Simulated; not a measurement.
# Electron bands of BP

A single layer of BP with a hexagonal cell, flat; a = 3.206 Å in the plane. These bands were computed with PBE (a plane-wave cutoff of 420 eV and 9 × 9 × 1 k-points). Dots are the computed points. Zero is the top of the valence band.

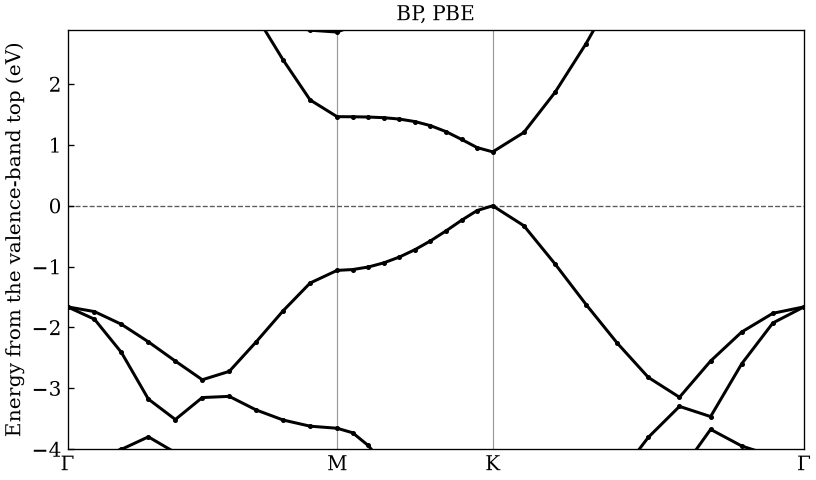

Both band edges lie at K on this path. The smallest gap on the path, 0.89 eV, is a vertical one to within 0.01 eV. Gaps from PBE tend to fall short of measured ones, often by a third or more.

| point | highest filled (eV) | lowest empty (eV) | difference (eV) |
| --- | --- | --- | --- |
| Γ | −1.66 | 3.75 | 5.41 |
| M | −1.06 | 1.47 | 2.53 |
| K | 0.00 | 0.89 | 0.89 |

Some of these levels lie outside the frame of the plot.

The run (SCF and bands, PBE, BP, 2 atoms, k-mesh 9×9×1, cutoff 420 eV) took 1.5 s on 4 threads of Arm Neoverse V2, shared host.
